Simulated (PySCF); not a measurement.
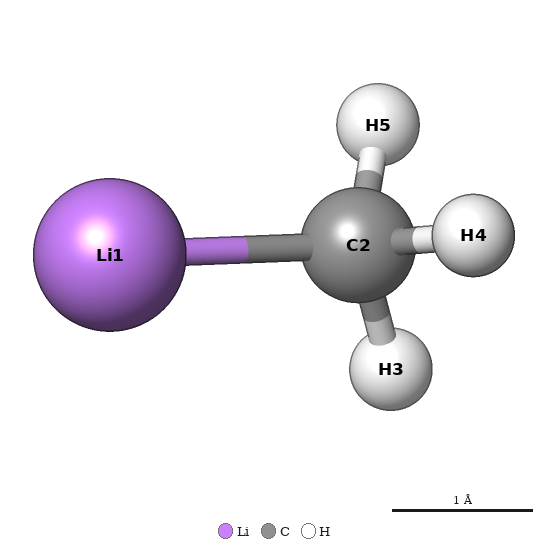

The view is orthographic, and the bar gives the scale. Computed geometry: PBE0-D3(BJ)/def2-SVP optimisation. No frequency run is at hand to confirm it as a minimum.

Give an XYZ file in the frame of the picture: x to the right, y up, z towards the viewer, origin at the mean of the atomic positions.

```xyz
5
CH3Li
Li  -1.67  -0.06   0.78
C    0.12   0.01  -0.06
H    0.35  -0.89  -0.67
H    0.94   0.07   0.68
H    0.26   0.87  -0.73
```

The PBE0-D3(BJ)/def2-SVP geometry optimisation behind this (5 atoms in its input) needed 1.3 s of wall time on one thread (processor not recorded).
